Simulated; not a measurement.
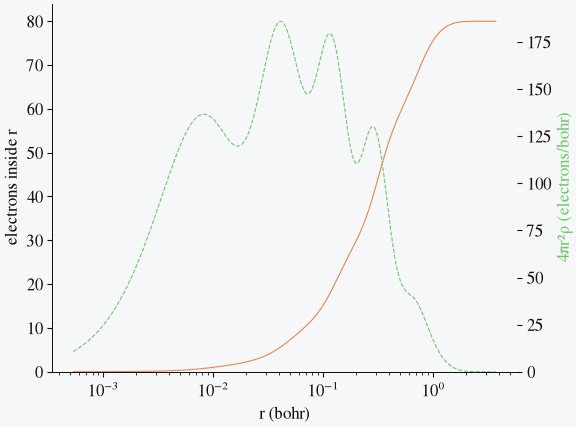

System: the Pu¹⁴⁺ ion, configuration [Xe] 4f14 5d10 6s2. All numbers are computed, not measured: scalar-relativistic Kohn-Sham, LDA (Slater exchange, Perdew-Wang correlation), spin-polarised, spherical densities, finite nucleus (the in-house radial solver).

The plot shows the number of electrons inside radius r (solid) and the radial density 4πr²ρ (dashed).

Read the plot.

The count levels off at 80 electrons. Half of them lie within 0.284 bohr, 90 % within 0.839 bohr and 99 % within 1.42 bohr. The radial density has minima at 0.0167, 0.0726 and 0.202 bohr, where the count stands at 1.8, 10.8 and 30.1; these part the shells that the density resolves.

Run time: the run behind this took 21 s on one thread (processor not recorded).
